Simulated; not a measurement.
The phonon branches computed for Mo2C monolayer.

Method: DFT PBEsol, scalar-relativistic, plane waves, PAW; PAW set soft_1. Run with cutoff 420 eV, 18×18×1 k-mesh, 6×6×1 q-mesh, Methfessel-Paxton occupations, smearing width 0.2 eV, PAW set soft 1. Values taken over the cell's volume include its vacuum. The program's warnings: symmetry narrowed by fft grid and vibrations at or below zero. With no gap, or one that is small against the smearing, the frequencies hang on the k mesh and the smearing, most of all near Kohn anomalies. In a sheet or slab the interpolated bending branch near Γ is rough, since the rotational sum rule isn't imposed. The PAW files were made for PBE and serve the other functionals too. The starting cell was built on a prototype and not taken from a measurement.

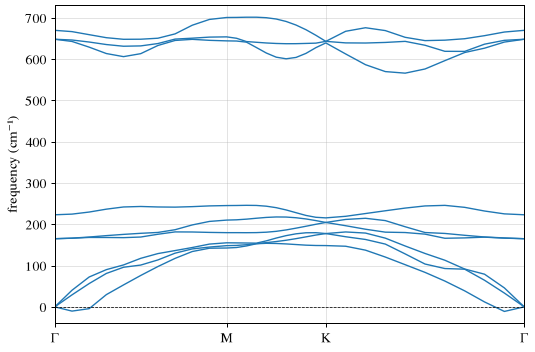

Phonon branches along the path.

**Question.** Describe the result.

On this path the spectrum ends at 702 cm⁻¹ (between M and K). The lowest value on the path is -11 cm⁻¹ between K and Γ (imaginary, drawn negative). With 3 atoms in the cell there are 9 branches, three of them acoustic and zero at Γ. The masses differ by a factor of 8.0 (Mo against C): the 3 top branches, three for each C, split off, and on this path no mode lies between 246 and 566 cm⁻¹.

Interpolated from a 6×6×1 q mesh. The phonon branches at the labelled points (cm⁻¹):

| point | branch 1 | branch 2 | branch 3 | branch 4 | branch 5 | branch 6 | branch 7 | branch 8 | branch 9 |
| --- | --- | --- | --- | --- | --- | --- | --- | --- | --- |
| Γ | 0 | 0 | 0 | 165 | 165 | 223 | 648 | 648 | 670 |
| M | 142 | 148 | 155 | 180 | 210 | 245 | 644 | 654 | 701 |
| K | 148 | 178 | 178 | 204 | 204 | 216 | 639 | 643 | 643 |
| Γ | 0 | 0 | 0 | 165 | 165 | 223 | 648 | 648 | 670 |

Run time: 9.4 min on 8 threads of Arm Neoverse V2, shared host (DFPT phonons, PBEsol, Mo2C, 3 atoms, k-mesh 18×18×1, cutoff 420 eV, q-mesh 6×6×1).

[Hosts, paths, dates, database ids (printed as entryN), source tags and the programs' standing remarks are cut or masked in the printed files.]
